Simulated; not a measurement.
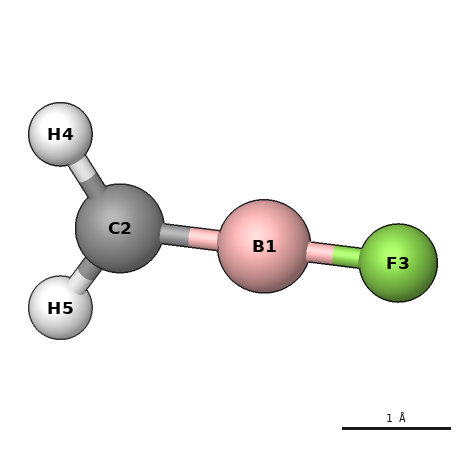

The atoms are numbered. Computed geometry: PBE0-D4/def2-TZVP optimisation.

Give these bond angles: C2–B1–F3, B1–C2–H4, H4–C2–H5.

```json
{"angle": "C2–B1–F3", "degrees": "180.0"}
{"angle": "B1–C2–H4", "degrees": "121.6"}
{"angle": "H4–C2–H5", "degrees": "116.8"}
```

Run time: the PBE0-D4/def2-TZVP relaxation behind this (5 atoms in its input) took 9.5 s (wall time) on 2 threads of Arm Neoverse V1. The host was shared, and the program was a development build.
